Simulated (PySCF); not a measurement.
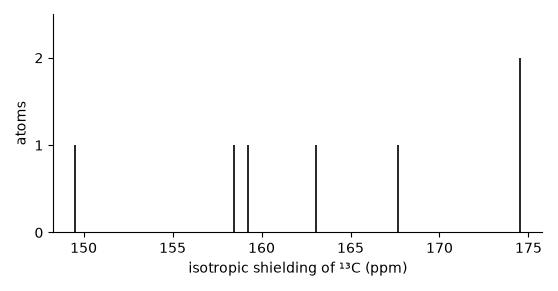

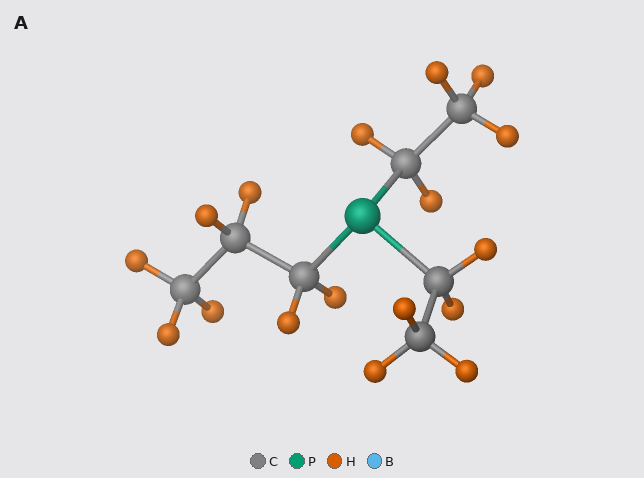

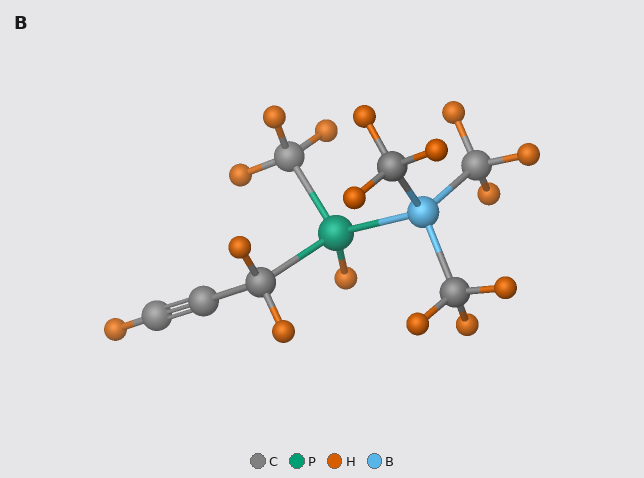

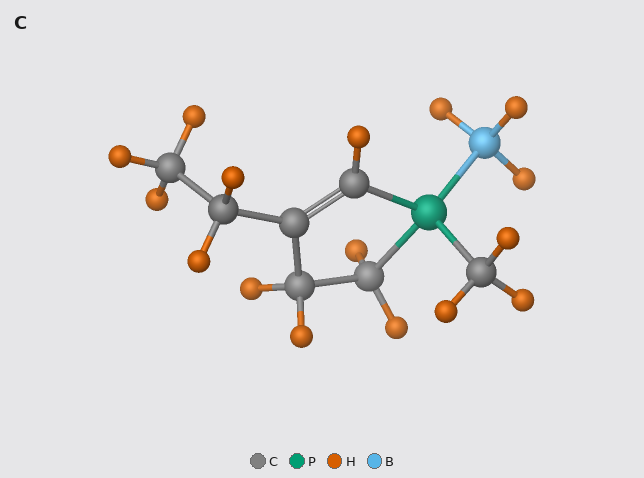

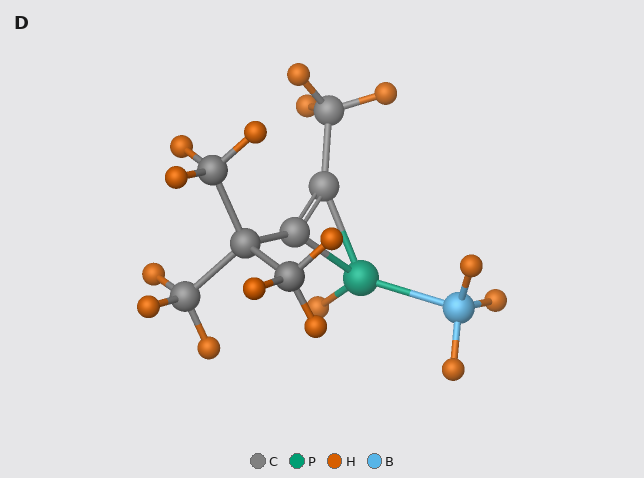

The sticks are computed shieldings of one of the molecules, for one fixed geometry (GFN2-xTB) with near-equal lines merged to their mean. Low shielding means a high chemical shift. Method: GIAO PBE0/pcSseg-1 NMR shielding, non-relativistic, gas phase (PySCF 2.14.0).

### Match the spectrum to a structure.

A, `CCCP(CC)CC`. Its 7 C atoms give lines at 149.5, 158.4, 159.2, 163.0, 167.7, 174.5 (2 atoms) ppm.

The geometry is semi-empirical. Around B, P such bond lengths and angles can be off by a tenth of an ångström or more and by several degrees, and values that hang on the shape move with them.

Timing: 4 timed runs behind this (PBE0/pcSseg-1 NMR shielding; inputs of 25 atoms) took 2 to 2.8 min of wall time each, on one thread (processor not recorded).
